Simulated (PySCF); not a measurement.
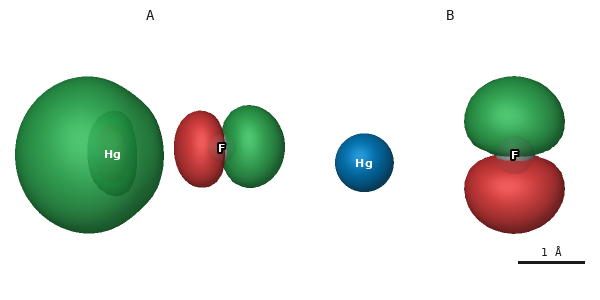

HgF (charge −1). Two frontier orbitals, each drawn at the value that holds 80 % of its norm (green and red are the two phases), in no order; of a degenerate pair one member is drawn.

Core potentials replace the inner electrons of Hg.

Theory: PBE0/def2-SVPD, non-relativistic Hamiltonian with scalar-relativistic core potentials where named, at a bond length of 2.379 Å (PySCF 2.14.0).

**Name the orbitals and rank them from lowest to highest energy.**

Orbital B: π, occupied, −2.13 eV; mainly on F (100 %).
Orbital A: σ, occupied, −0.91 eV; shared between the atoms (Hg 60 %, F 40 %).
